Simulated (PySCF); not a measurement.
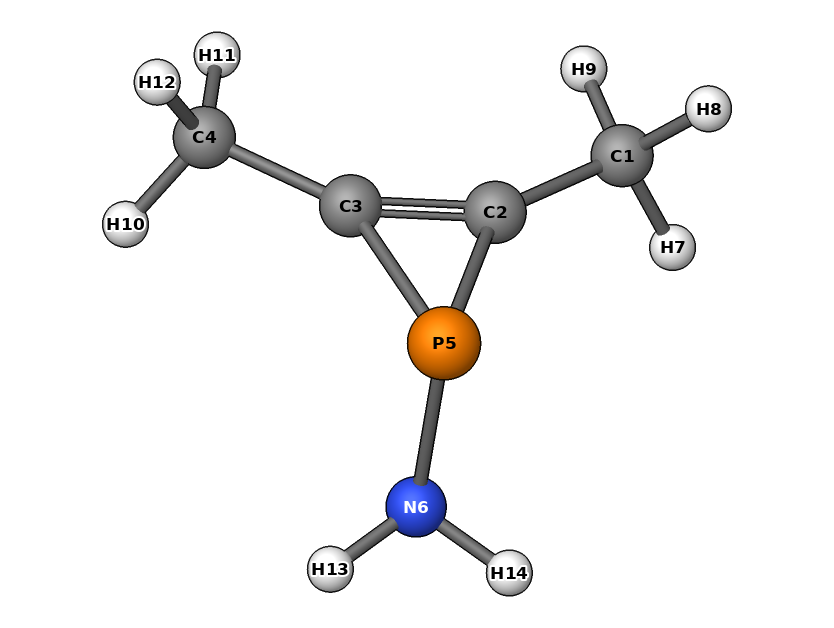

The questions are on isotropic NMR shieldings of the H atoms. Computed geometry: GFN2-xTB optimisation. No frequency run is at hand to confirm it as a minimum. Level of theory: GIAO PBE0/pcSseg-1 NMR shielding, non-relativistic, gas phase (PySCF 2.14.0).

Question: Which H atom is the most shielded (lowest chemical shift)?

Answer: H13, H14 (31.46 to 31.50 ppm).

Question: Which H atom is the least shielded (highest chemical shift)?

Answer: H9, H11 (28.78 ppm).

Question: How wide is the range of H shifts?

Answer: 2.72 ppm.

List the isotropic NMR shieldings of the H atoms.

| atom | σ (ppm) |
| --- | --- |
| H7 | 29.29 |
| H8 | 29.43 |
| H9 | 28.78 |
| H10 | 29.27 |
| H11 | 28.78 |
| H12 | 29.43 |
| H13 | 31.50 |
| H14 | 31.46 |

The geometry is semi-empirical. Around P such bond lengths and angles can be off by a tenth of an ångström or more and by several degrees, and values that hang on the shape move with them.

The PBE0/pcSseg-1 NMR shielding run behind this (14 atoms in its input) took 12 s of wall time on one thread (processor not recorded).
